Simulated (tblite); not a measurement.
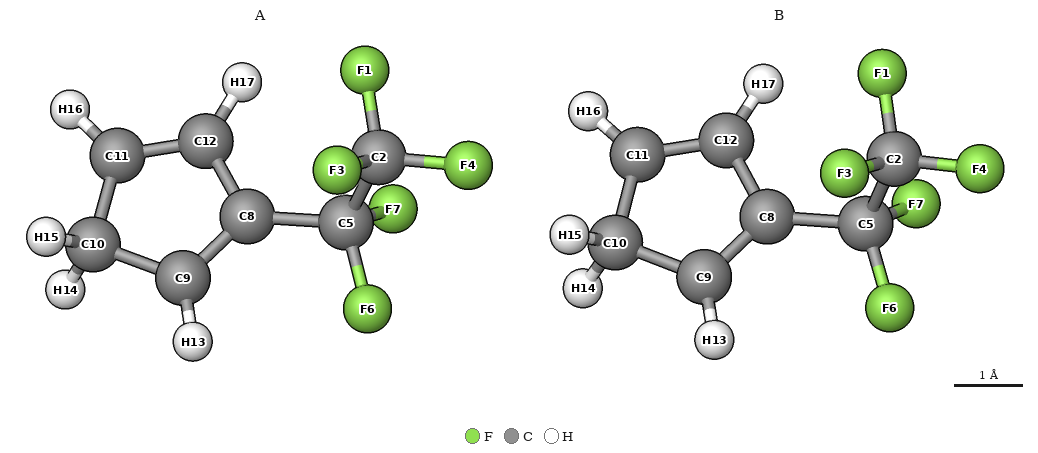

Two geometries of C₇H₅F₅, drawn at one scale. One is the start of a relaxation, the other its converged end. Style: ball-and-stick. Shown at a tilt.

Method: GFN2-xTB geometry optimisation, gas phase (tblite 0.8.0). 

**Which one is relaxed?**

Structure B is the relaxed one. F3 moves most after the best rigid fit: 0.21 Å. By element the largest moves are F 0.21 Å, H 0.11 Å, C 0.07 Å. Some distances before and after: C2–F3 1.370 → 1.337 Å, C2–F4 1.362 → 1.330 Å, C2–C5 1.524 → 1.555 Å, C9–C10 1.510 → 1.487 Å. Bond angles that change, for instance: H14–C10–H15 110.4° → 106.8°, F7–C5–C8 109.4° → 112.4°, C2–C5–C8 114.0° → 111.2°. The energy falls by 13.7 kJ/mol in 67 geometry steps. Cost: 0.43 s on 1 thread of Arm Neoverse V2 (shared host).
